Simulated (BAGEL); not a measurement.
**HF/STO-3G (density fitting with qzvpp-jkfit) run of CH5BN2 (SMILES B1NCN1)**

Aim: the vertical ionisation energy of CH5BN2 at HF/STO-3G (density fitting with qzvpp-jkfit), from 2 runs. 

Program for the calculation: BAGEL 1.2.2.

16 further runs of the same task are left out: 16 set aside as unsound or not needed.

### Step 1. Starting point

CH5BN2: 9 atoms, total charge 0, spin state singlet. SMILES: `B1NCN1`. Geometry: relaxed at PBE0-D4/def2-TZVP.

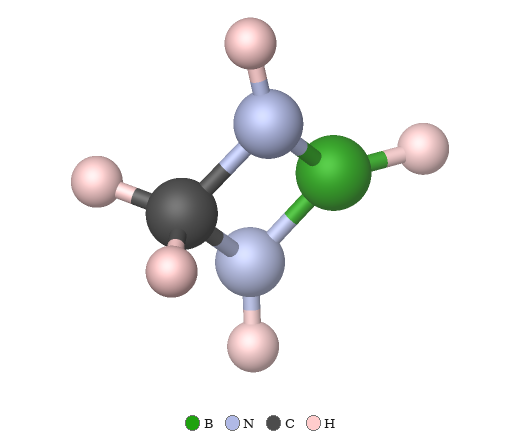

The structure, seen from a chosen angle (boron green, nitrogen light blue, carbon dark grey, hydrogen pink).

### Step 2. A single-point energy at HF/STO-3G (density fitting with qzvpp-jkfit)

Contents of job.json:

```json
{ "bagel" : [

{
  "title" : "molecule",
  "basis" : "sto-3g",
  "df_basis" : "qzvpp-jkfit",
  "angstrom" : true,
  "geometry" : [
    { "atom" : "B", "xyz" : [   -0.538100,    0.903800,   -0.424200 ] },
    { "atom" : "N", "xyz" : [    0.763900,    0.350100,   -0.630900 ] },
    { "atom" : "C", "xyz" : [    0.430100,   -0.702400,    0.322000 ] },
    { "atom" : "N", "xyz" : [   -0.891500,   -0.116200,    0.513500 ] },
    { "atom" : "H", "xyz" : [   -1.109600,    1.851900,   -0.864600 ] },
    { "atom" : "H", "xyz" : [    1.686500,    0.722000,   -0.761500 ] },
    { "atom" : "H", "xyz" : [    0.420000,   -1.707100,   -0.117100 ] },
    { "atom" : "H", "xyz" : [    1.046900,   -0.704100,    1.228600 ] },
    { "atom" : "H", "xyz" : [   -1.719800,   -0.644400,    0.717000 ] }
  ]
},
{
  "title" : "hf"
},
{
  "title" : "print",
  "file" : "orbitals.molden",
  "orbitals" : true
}

]}
```

Launch:

```bash
$ BAGEL_NUM_THREADS=1 BAGEL job.json > job.out
```

Log:

```text
* using 1 threads per process

  ===============================================================
  ===============================================================

  *** Geometry ***

  { "atom" : "B", "xyz" : [     -1.016862,      1.707934,     -0.801622 ] },
  { "atom" : "N", "xyz" : [      1.443562,      0.661593,     -1.192228 ] },
  { "atom" : "C", "xyz" : [      0.812771,     -1.327344,      0.608492 ] },
  { "atom" : "N", "xyz" : [     -1.684691,     -0.219586,      0.970374 ] },
  { "atom" : "H", "xyz" : [     -2.096840,      3.499584,     -1.633857 ] },
  { "atom" : "H", "xyz" : [      3.187023,      1.364382,     -1.439026 ] },
  { "atom" : "H", "xyz" : [      0.793685,     -3.225951,     -0.221287 ] },
  { "atom" : "H", "xyz" : [      1.978354,     -1.330556,      2.321718 ] },
  { "atom" : "H", "xyz" : [     -3.249951,     -1.217740,      1.354934 ] },

  Number of auxiliary basis functions:      394

  Since a DF basis is specified, we compute 2- and 3-index integrals:
    o Being stored without compression. Storage requirement is 0.002 GB

  Number of basis functions:       25
  Number of electrons      :       30

    * METHOD: MOLECULE                             0.11

  *** RHF ***

  === Nuclear Repulsion ===
   114.5976913755

      * DIIS with orbital gradients will be used.

  === RHF iteration (sto-3g) ===
      0       -172.14124310          0.01608303           0.01
      1       -172.19344281          0.00473994           0.01
      2       -172.19775979          0.00102231           0.01
      3       -172.19810414          0.00012764           0.01
      4       -172.19811015          0.00004951           0.01
      5       -172.19811130          0.00000831           0.01
      6       -172.19811133          0.00000217           0.01
      7       -172.19811133          0.00000032           0.01
      8       -172.19811133          0.00000008           0.01
      9       -172.19811133          0.00000003           0.01
     10       -172.19811133          0.00000001           0.01
    * SCF iteration converged.

    * Permanent dipole moment:
           (   -0.194187,     0.322128,    -0.149883) a.u.

    * METHOD: HF                                   0.13

    * METHOD: PRINT                                0.00

  ===============================================================
```

Wall time 0.36 s (1 thread of Arm Neoverse V1, shared host).

### Step 3. The doublet cation, same level

Contents of input.json:

```json
{ "bagel": [

{
  "title": "molecule",
  "basis": "sto-3g",
  "df_basis": "qzvpp-jkfit",
  "angstrom": true,
  "geometry": [
    { "atom": "B", "xyz": [      -0.538100,       0.903800,      -0.424200 ] },
    { "atom": "N", "xyz": [       0.763900,       0.350100,      -0.630900 ] },
    { "atom": "C", "xyz": [       0.430100,      -0.702400,       0.322000 ] },
    { "atom": "N", "xyz": [      -0.891500,      -0.116200,       0.513500 ] },
    { "atom": "H", "xyz": [      -1.109600,       1.851900,      -0.864600 ] },
    { "atom": "H", "xyz": [       1.686500,       0.722000,      -0.761500 ] },
    { "atom": "H", "xyz": [       0.420000,      -1.707100,      -0.117100 ] },
    { "atom": "H", "xyz": [       1.046900,      -0.704100,       1.228600 ] },
    { "atom": "H", "xyz": [      -1.719800,      -0.644400,       0.717000 ] }
  ]
},

{ "title": "uhf", "charge": 1, "nopen": 1 },

{ "title": "print", "file": "orbitals.molden", "orbitals": true }

]}
```

Launch:

```bash
$ BAGEL_NUM_THREADS=1 BAGEL input.json > input.out
```

Log:

```text
* using 1 threads per process

  ===============================================================
  ===============================================================

  *** Geometry ***

  { "atom" : "B", "xyz" : [     -1.016862,      1.707934,     -0.801622 ] },
  { "atom" : "N", "xyz" : [      1.443562,      0.661593,     -1.192228 ] },
  { "atom" : "C", "xyz" : [      0.812771,     -1.327344,      0.608492 ] },
  { "atom" : "N", "xyz" : [     -1.684691,     -0.219586,      0.970374 ] },
  { "atom" : "H", "xyz" : [     -2.096840,      3.499584,     -1.633857 ] },
  { "atom" : "H", "xyz" : [      3.187023,      1.364382,     -1.439026 ] },
  { "atom" : "H", "xyz" : [      0.793685,     -3.225951,     -0.221287 ] },
  { "atom" : "H", "xyz" : [      1.978354,     -1.330556,      2.321718 ] },
  { "atom" : "H", "xyz" : [     -3.249951,     -1.217740,      1.354934 ] },

  Number of auxiliary basis functions:      394

  Since a DF basis is specified, we compute 2- and 3-index integrals:
    o Being stored without compression. Storage requirement is 0.002 GB

  Number of basis functions:       25
  Number of electrons      :       30

    * METHOD: MOLECULE                             0.11

  *** Open-shell HF ***

  === Nuclear Repulsion ===
   114.5976913755

      * DIIS with orbital gradients will be used.

  === UHF iteration (sto-3g) ===
      0       -171.88585646          0.02879315           0.01
      1       -171.95279453          0.00625862           0.01
      2       -171.96184794          0.00209512           0.01
      3       -171.96538788          0.00116062           0.01
      4       -171.96733028          0.00071903           0.01
      5       -171.96827808          0.00013093           0.01
      6       -171.96828448          0.00006049           0.01
      7       -171.96829156          0.00001850           0.01
      8       -171.96829304          0.00000517           0.01
      9       -171.96829353          0.00000273           0.01
     10       -171.96829372          0.00000162           0.01
     11       -171.96829379          0.00000083           0.01
     12       -171.96829381          0.00000061           0.01
     13       -171.96829381          0.00000048           0.01
     14       -171.96829381          0.00000045           0.01
     15       -171.96829381          0.00000042           0.01
     16       -171.96829381          0.00000041           0.01
     17       -171.96829381          0.00000037           0.01
     18       -171.96829381          0.00000027           0.01
     19       -171.96829381          0.00000016           0.01
     20       -171.96829381          0.00000009           0.01
     21       -171.96829381          0.00000004           0.01
     22       -171.96829381          0.00000002           0.01
     23       -171.96829381          0.00000001           0.01
     24       -171.96829381          0.00000001           0.01
    * SCF iteration converged.

    * S^2 (UHF) is 0.9476

    * Permanent dipole moment:
           (   -0.298489,     0.495404,    -0.230419) a.u.

    * METHOD: UHF                                  0.37

    * METHOD: PRINT                                0.00

  ===============================================================
```

It took 0.6 s on 1 thread of Arm Neoverse V1, shared host.

### Step 4. Outcome

Level: HF/STO-3G (density fitting with qzvpp-jkfit).

| quantity | value |
| --- | --- |
| singlet CH5BN2: total energy | -172.19811 Eh |
| singlet CH5BN2: dipole moment | 1.03 D |
| singlet CH5BN2: HOMO energy | -8.27 eV |
| singlet CH5BN2: LUMO energy | 9.58 eV |
| singlet CH5BN2: HOMO–LUMO gap | 17.86 eV |
| doublet cation: total energy | -171.96829 Eh |
| doublet cation: ⟨S²⟩ | 0.948 |
| vertical ionisation energy (to the doublet cation) | 6.254 eV |

In words: The vertical ionisation energy comes to 6.25 eV (144 kcal/mol). −ε(HOMO) before ionisation, 8.27 eV, is 2.02 eV above this ionisation energy. In a minimal basis such a difference can be off by several eV, whatever the method. ⟨S²⟩ (doublet cation) is 0.95 where a pure doublet has 0.75: the reference is spin-contaminated.
